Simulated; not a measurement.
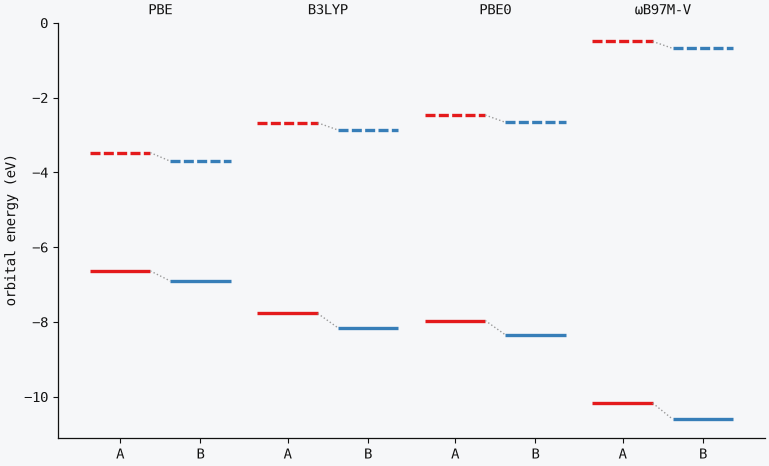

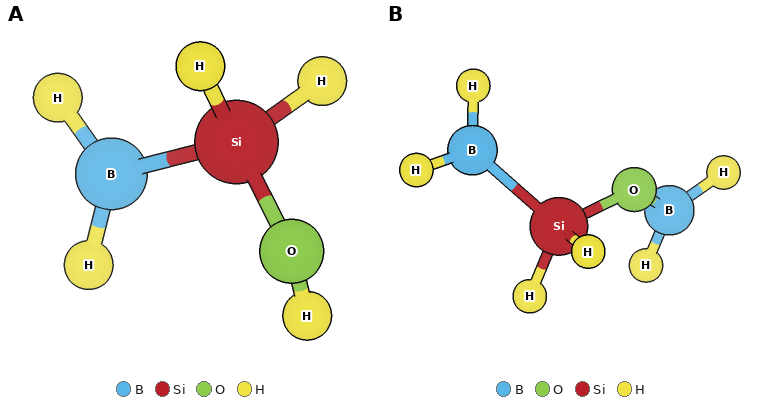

One change: A, BSiH₅O (SMILES B[SiH2]O), becomes B, B₂SiH₆O (SMILES BO[SiH2]B). H on O is replaced by BH₂. HOMO (solid) and LUMO (dashed) computed in def2-TZVPP at PBE0-D4/def2-TZVP geometries, both minima by their frequencies, gas phase.

What does the change do to HOMO and LUMO?

PBE: the HOMO falls by 0.27 eV, the LUMO falls by 0.23 eV, and the separation goes from 3.16 to 3.20 eV. B3LYP: the HOMO falls by 0.38 eV, the LUMO falls by 0.19 eV, and the separation goes from 5.10 to 5.29 eV. PBE0: the HOMO falls by 0.38 eV, the LUMO falls by 0.19 eV, and the separation goes from 5.50 to 5.68 eV. ωB97M-V: the HOMO falls by 0.43 eV, the LUMO falls by 0.19 eV, and the separation goes from 9.67 to 9.92 eV.

Do the functionals agree on the effect?

They agree on the direction for both levels; the HOMO shift lies between −0.43 and −0.27 eV and the LUMO shift between −0.23 and −0.19 eV, while the separations themselves differ by up to 6.7 eV between functionals.

Note: one conformer of each flexible molecule.
